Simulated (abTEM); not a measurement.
# How Mg₂Si diffracts electrons along [001]

Mg₂Si (space group Fm3̄m, No. 225), a = 6.360 Å. A parallel beam of 100 keV electrons enters along [001]; the intensities behind ever thicker crystals come from a multislice simulation (abTEM), averaged over 3 snapshots of vibrating atoms. Each diffracted beam stands for itself alone; its equivalents by symmetry are as strong.

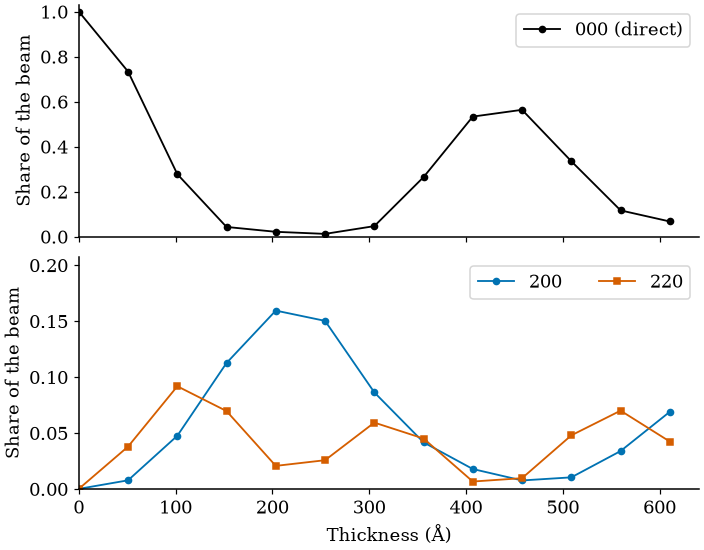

The direct beam falls to 1 % near 254 Å and is back at 56 % near 458 Å. Electrons scatter so strongly that those in the diffracted beams are scattered back again; in thick crystals intensity swings to and fro between the beams. The strongest diffracted beam, 200, reaches 15.9 % at 204 Å. The potential includes the change by bonding. With free atoms instead, the largest difference among the thicknesses shown is on 000 at 407 Å: 43.5 instead of 53.3 %.

Measured cost: 75 s on 1 thread of Arm Neoverse N1, shared host (abTEM, diffraction pattern, Mg2Si).
